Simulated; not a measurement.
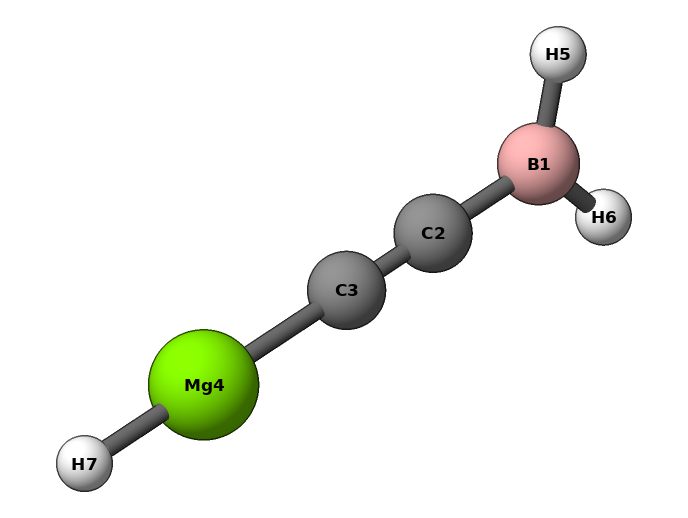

The questions are on Mulliken charges. Computed geometry: PBE0-D4/def2-TZVP optimisation. No frequency run is at hand to confirm it as a minimum. Method: RKS PBE0-D4/def2-TZVP.

> Which atom carries the highest charge (most positive or least negative)?

Mg4 (0.58 e).

> And the lowest?

C2 (−0.25 e).

Give the Mulliken charges atom by atom.

| atom | value (e) |
| --- | --- |
| B1 | −0.08 |
| C2 | −0.25 |
| C3 | −0.19 |
| Mg4 | 0.58 |
| H5 | 0.03 |
| H6 | 0.03 |
| H7 | −0.10 |

Mulliken values depend strongly on the basis set and can even reverse the polarity of a bond.

Cost: the PBE0-D4/def2-TZVP run behind this (7 atoms in its input) took 31 s of wall time on 2 threads of Intel Xeon at 2.5 GHz. The host was shared, and the program was a development build.
